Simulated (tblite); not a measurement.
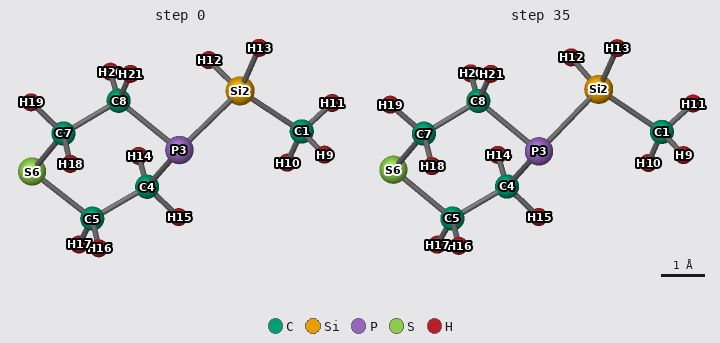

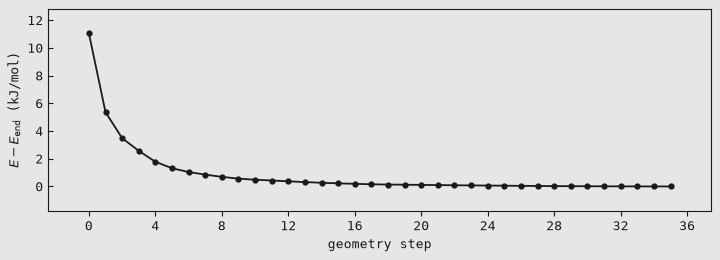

First and last geometry of a relaxation of C5H13PSSi, with the history of the run. Style: ball-and-stick. Shown at a tilt.

These are results of tblite 0.8.0, GFN2-xTB geometry optimisation, gas phase, not measurements. 

Read the history and describe the run.

Answer. It converged. The largest move after the best rigid fit is that of H12, 0.092 Å. By element the largest moves are H 0.092 Å, S 0.062 Å, Si 0.049 Å, P 0.041 Å, C 0.014 Å. Some distances before and after: C1–Si2 1.847 → 1.897 Å, Si2–P3 2.203 → 2.247 Å, Si2–H13 1.494 → 1.467 Å, C7–C8 1.538 → 1.520 Å. Bond angles that change, for instance: P3–Si2–H12 107.9° → 113.1°, C4–C5–H17 108.5° → 111.2°, Si2–P3–C8 100.7° → 98.3°. Over 35 geometry steps the energy falls by 11.1 kJ/mol.

```tsv
step	E − E(0), kJ/mol
0	0.00
1	-5.70
2	-7.57
3	-8.49
4	-9.28
5	-9.74
6	-10.02
7	-10.21
8	-10.37
9	-10.50
10	-10.57
11	-10.63
13	-10.75
14	-10.79
15	-10.84
17	-10.90
18	-10.92
19	-10.94
21	-10.96
22	-10.98
23	-10.99
24	-11.00
26	-11.02
27	-11.03
28	-11.04
30	-11.05
31	-11.05
32	-11.06
34	-11.06
35	-11.06
```

The GFN2-xTB geometry optimisation behind this (21 atoms in its input) took 0.3 s on one thread of Intel Xeon 6975P-C, with a peak memory of 0.18 GiB. The host was shared with other jobs.
